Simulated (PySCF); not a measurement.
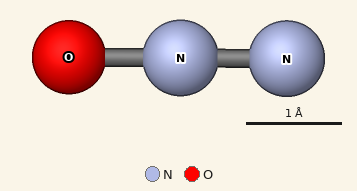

Fig. 1: The starting structure (ball-and-stick view, seen at a tilt). Bond lengths as drawn: N–N 1.12 Å and N–O 1.17 Å.

**Geometry relaxation, with input and output: N$_{2}$O**

N$_{2}$O, SMILES N#[N+][O-], computed with HF/6-31G*, RHF (PySCF 2.14.0).

The geometry comes from this level: PBE0-D4/def2-TZVP symmetrised.

### Output
```
#|     Arguments passed to driver run_optimizer():      |#
customengine              <pyscf.geomopt.geometric_solver.PySCFEngine object>
maxiter                   80
----------------------------------------------------------
Custom engine selected.
Bonds will be generated from interatomic distances less than 1.20 times sum of covalent radii
9 internal coordinates being used (instead of 9 Cartesians)
Internal coordinate system (atoms numbered from 1):
Distance 1-2
Distance 2-3
LinearAngleX 1-2-3
LinearAngleY 1-2-3
Translation-X 1-3
Translation-Y 1-3
Translation-Z 1-3
Rotation-A 1-3
Rotation-B 1-3
Rotation-C 1-3
<class 'geometric.internal.Distance'> : 2
<class 'geometric.internal.LinearAngle'> : 2
<class 'geometric.internal.TranslationX'> : 1
<class 'geometric.internal.TranslationY'> : 1
<class 'geometric.internal.TranslationZ'> : 1
<class 'geometric.internal.RotationA'> : 1
<class 'geometric.internal.RotationB'> : 1
<class 'geometric.internal.RotationC'> : 1
> ===== Optimization Info: ====
> Job type: Energy minimization
> Maximum number of optimization cycles: 80
> Initial / maximum trust radius (Angstrom): 0.100 / 0.300
> Convergence Criteria:
> Will converge when all 5 criteria are reached:
>  |Delta-E| < 1.00e-06
>  RMS-Grad  < 3.00e-04
>  Max-Grad  < 4.50e-04
>  RMS-Disp  < 1.20e-03
>  Max-Disp  < 1.80e-03
> === End Optimization Info ===

Geometry optimization cycle 1
Cartesian coordinates (Angstrom)
 Atom        New coordinates             dX        dY        dZ
   N   0.000000   0.000000  -1.136938    0.000000  0.000000  0.000000
   N   0.000000   0.000000  -0.018726    0.000000  0.000000  0.000000
   O   0.000000   0.000000   1.155664    0.000000  0.000000  0.000000

WARN: Mole.unit (angstrom) is changed to Bohr

converged SCF energy = -183.677236378478
--------------- RHF_Scanner gradients ---------------
         x                y                z
0 N     0.0000000000     0.0000000000    -0.0783643192
1 N    -0.0000000000    -0.0000000000     0.0765104998
2 O    -0.0000000000     0.0000000000     0.0018538193
----------------------------------------------
cycle 1: E = -183.677236378  dE = -183.677  norm(grad) = 0.109537
Step    0 : Gradient = 6.324e-02/7.836e-02 (rms/max) Energy = -183.6772363785
Hessian Eigenvalues: 5.00000e-02 5.00000e-02 5.00000e-02 ... 2.50000e-01 1.18821e+00 1.59560e+00

Geometry optimization cycle 2
Cartesian coordinates (Angstrom)
 Atom        New coordinates             dX        dY        dZ
   N  -0.000000  -0.000000  -1.119337   -0.000000 -0.000000  0.017601
   N   0.000000   0.000000  -0.027114    0.000000  0.000000 -0.008388
   O   0.000000   0.000000   1.146450    0.000000  0.000000 -0.009214
converged SCF energy = -183.679214829931
--------------- RHF_Scanner gradients ---------------
         x                y                z
0 N     0.0000000000    -0.0000000000     0.0001421999
1 N    -0.0000000000     0.0000000000     0.0065455323
2 O    -0.0000000000     0.0000000000    -0.0066877322
----------------------------------------------
cycle 2: E = -183.67921483  dE = -0.00197845  norm(grad) = 0.00935895
Step    1 : Displace = 1.245e-02/1.760e-02 (rms/max) Trust = 1.000e-01 (=) Grad = 5.403e-03/6.688e-03 (rms/max) E (change) = -183.6792148299 (-1.978e-03) Quality = 1.027
Hessian Eigenvalues: 5.00000e-02 5.00000e-02 5.00000e-02 ... 2.50000e-01 1.16348e+00 1.63688e+00

Geometry optimization cycle 3
Cartesian coordinates (Angstrom)
 Atom        New coordinates             dX        dY        dZ
   N  -0.000000   0.000000  -1.120186   -0.000000  0.000000 -0.000849
   N   0.000000   0.000000  -0.028168    0.000000  0.000000 -0.001054
   O   0.000000  -0.000000   1.148354    0.000000 -0.000000  0.001903
converged SCF energy = -183.679239313915
--------------- RHF_Scanner gradients ---------------
         x                y                z
0 N    -0.0000000000    -0.0000000000    -0.0000011495
1 N     0.0000000000     0.0000000000     0.0021081552
2 O    -0.0000000000     0.0000000000    -0.0021070057
----------------------------------------------
cycle 3: E = -183.679239314  dE = -2.4484e-05  norm(grad) = 0.00298057
Step    2 : Displace = 1.348e-03/1.903e-03 (rms/max) Trust = 1.414e-01 (+) Grad = 1.721e-03/2.108e-03 (rms/max) E (change) = -183.6792393139 (-2.448e-05) Quality = 1.312
Hessian Eigenvalues: 5.00000e-02 5.00000e-02 5.00000e-02 ... 2.50000e-01 8.05741e-01 1.61784e+00

Geometry optimization cycle 4
Cartesian coordinates (Angstrom)
 Atom        New coordinates             dX        dY        dZ
   N  -0.000000   0.000000  -1.120563   -0.000000  0.000000 -0.000377
   N   0.000000  -0.000000  -0.028661   -0.000000 -0.000000 -0.000493
   O   0.000000  -0.000000   1.149224    0.000000 -0.000000  0.000870
converged SCF energy = -183.679242080004
--------------- RHF_Scanner gradients ---------------
         x                y                z
0 N    -0.0000000000    -0.0000000000     0.0000086117
1 N     0.0000000000    -0.0000000000     0.0000360525
2 O    -0.0000000000     0.0000000000    -0.0000446641
----------------------------------------------
cycle 4: E = -183.67924208  dE = -2.76609e-06  norm(grad) = 5.80416e-05
Step    3 : Displace = 6.173e-04/8.704e-04 (rms/max) Trust = 2.000e-01 (+) Grad = 3.351e-05/4.466e-05 (rms/max) E (change) = -183.6792420800 (-2.766e-06) Quality = 1.019
Hessian Eigenvalues: 5.00000e-02 5.00000e-02 5.00000e-02 ... 2.50000e-01 7.89705e-01 1.61628e+00

Geometry optimization cycle 5
Cartesian coordinates (Angstrom)
 Atom        New coordinates             dX        dY        dZ
   N  -0.000000   0.000000  -1.120573    0.000000  0.000000 -0.000010
   N   0.000000   0.000000  -0.028671   -0.000000  0.000000 -0.000010
   O   0.000000  -0.000000   1.149244   -0.000000 -0.000000  0.000020
converged SCF energy = -183.679242081241
--------------- RHF_Scanner gradients ---------------
         x                y                z
0 N     0.0000000000     0.0000000000    -0.0000010195
1 N    -0.0000000000    -0.0000000000     0.0000004208
2 O     0.0000000000     0.0000000000     0.0000005987
----------------------------------------------
cycle 5: E = -183.679242081  dE = -1.23708e-09  norm(grad) = 1.25492e-06
```

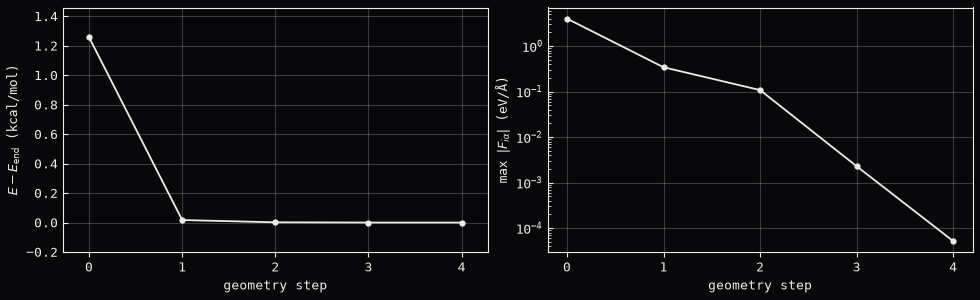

Fig. 2: Progress of the relaxation, step by step (steps are counted from 0).

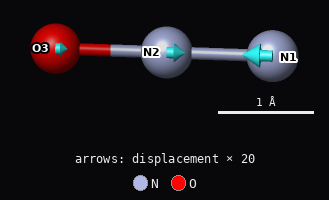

Fig. 3: The starting structure with the displacements as teal arrows, magnified 20 times (ball-and-stick view, seen at a tilt). The two geometries are laid on each other by the best rigid fit. The energy falls by 1.26 kcal/mol in 4 geometry steps. The largest force component goes from 4 to under 0.0001 eV/Å. N1 moves most after the best rigid fit: 0.016 Å. By element the largest moves are N 0.016 Å, O 0.006 Å. Among the contacts that change: N1–N2 1.118 → 1.092 Å. (Atoms are counted from 1 in the order of the input.)

```
Step    4 : Displace = 1.380e-05/1.952e-05 (rms/max) Trust = 2.828e-01 (+) Grad = 7.245e-07/1.019e-06 (rms/max) E (change) = -183.6792420812 (-1.237e-09) Quality = 1.006
Hessian Eigenvalues: 5.00000e-02 5.00000e-02 5.00000e-02 ... 2.50000e-01 7.89705e-01 1.61628e+00
Converged! =D

converged: True
N          -0.00000000        0.00000000       -1.12057294
N           0.00000000        0.00000000       -0.02867069
O           0.00000000       -0.00000000        1.14924363
converged SCF energy = -183.679242081241
E = -183.6792420812 Eh
frequencies (1/cm) [ 698.8  698.8 1400.3 2638.9]
temperature 298.1500 [K]
pressure 101325.00 [Pa]
Rotational constants [GHz] inf 13.08877 13.08877
Symmetry number 1
Zero-point energy (ZPE) 0.01239 [Eh]   32518.254 [J/mol]
                           tot       elec      trans        rot        vib
Entropy [J/mol/K]       218.147      0.000    155.945     59.553      2.649
Cv [J/mol/K]             28.191      0.000     12.472      8.314      7.405
Cp [J/mol/K]             36.506      0.000     20.786      8.314      7.405
Internal energy [J/mol]                      3718.434   2478.956  33132.018
Internal energy [Eh]   -183.66426  -183.67924
Enthalpy [J/mol]                             6197.391   2478.956  33132.018
Enthalpy [Eh]          -183.66332
Gibbs free energy [J/mol]                  -40297.535 -15276.701  32342.214
Gibbs free energy [Eh] -183.68809
```

### Trajectory as extended XYZ (Å, eV, eV/Å), 5 frames, from step=0 to step=4
```
3
Properties=species:S:1:pos:R:3:forces:R:3 step=0 energy=-4998.11222
N     0.0000    0.0000   -1.1369    0.0000   0.0000   4.0297
N     0.0000    0.0000   -0.0187    0.0000   0.0000  -3.9343
O     0.0000    0.0000    1.1557    0.0000   0.0000  -0.0953
3
Properties=species:S:1:pos:R:3:forces:R:3 step=1 energy=-4998.16606
N     0.0000    0.0000   -1.1193    0.0000   0.0000  -0.0073
N     0.0000    0.0000   -0.0271    0.0000   0.0000  -0.3366
O     0.0000    0.0000    1.1464    0.0000   0.0000   0.3439
3
Properties=species:S:1:pos:R:3:forces:R:3 step=2 energy=-4998.16673
N     0.0000    0.0000   -1.1202    0.0000   0.0000   0.0001
N     0.0000    0.0000   -0.0282    0.0000   0.0000  -0.1084
O     0.0000    0.0000    1.1484    0.0000   0.0000   0.1083
3
Properties=species:S:1:pos:R:3:forces:R:3 step=3 energy=-4998.16680
N     0.0000    0.0000   -1.1206    0.0000   0.0000  -0.0004
N     0.0000    0.0000   -0.0287    0.0000   0.0000  -0.0019
O     0.0000    0.0000    1.1492    0.0000   0.0000   0.0023
3
Properties=species:S:1:pos:R:3:forces:R:3 step=4 energy=-4998.16680
N     0.0000    0.0000   -1.1206    0.0000   0.0000   0.0001
N     0.0000    0.0000   -0.0287    0.0000   0.0000   0.0000
O     0.0000    0.0000    1.1492    0.0000   0.0000   0.0000
```

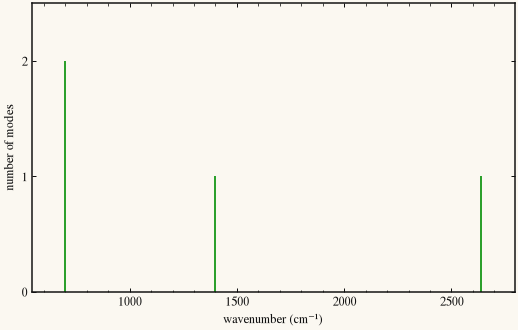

Fig. 4: Harmonic vibrational wavenumbers from the force constants; neighbouring modes closer than 9 cm⁻¹ are counted in one stick. 4 modes from 699 to 2639 cm⁻¹, none imaginary.

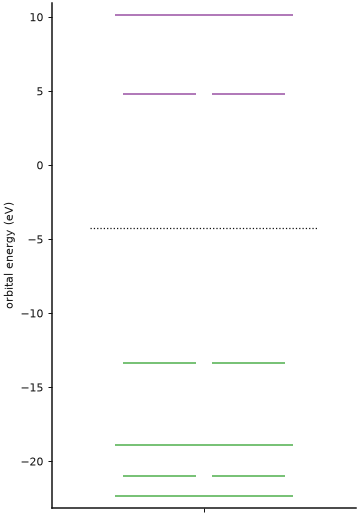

Fig. 5: Orbital energies near the frontier; the dotted line parts filled from empty levels, and levels within 0.02 eV of each other stand side by side. Highest filled −13.37 eV, lowest empty 4.83 eV, 18.20 eV apart.

The run was set up as follows.

### Input file (run.py)
```python
# N#[N+][O-]
import numpy
from pyscf import gto, scf, symm
from pyscf.hessian import thermo
from pyscf.geomopt.geometric_solver import kernel as optimise

mol = gto.M(
    atom='N 0.000000 0.000000 -1.136938; N 0.000000 0.000000 -0.018726; O 0.000000 0.000000 1.155664',
    max_memory=1860,
    verbose=3,
    basis='6-31g*',
    spin=0,
)

myscf = scf.RHF(mol)
myscf.conv_tol = 1e-10
converged, mol_eq = optimise(myscf, maxsteps=80)
print('converged:', converged)
print(mol_eq.tostring())

myscf.reset(mol_eq)
mol = mol_eq
myscf.kernel()
e_tot = myscf.e_tot
print('E = %.10f Eh' % e_tot)
hess = myscf.Hessian().kernel()
modes = thermo.harmonic_analysis(mol, hess)
print('frequencies (1/cm)', numpy.round(modes['freq_wavenumber'], 1))
symm.geom.TOLERANCE = 1e-3  # for the symmetry number
th = thermo.thermo(myscf, modes['freq_au'], 298.15, 101325)
thermo.dump_thermo(mol, th)
```

Launch command:
```bash
OMP_NUM_THREADS=1 python run.py
```

### Summary

| quantity | value |
| --- | --- |
| outcome | converged |
| total energy | −183.679242 hartree |
| basis functions | 42 |
| HOMO | −13.37 eV |
| LUMO | 4.83 eV |
| zero-point energy | 0.012386 hartree |
| dipole moment | 0.70 D |
| wavenumbers, lowest and highest | 699 and 2639 cm⁻¹ |
| hardware | 1 thread of Arm Neoverse V2, 24 GiB of memory available, shared host |
| wall time | 5.7 s |
| peak memory | 0.14 GiB |
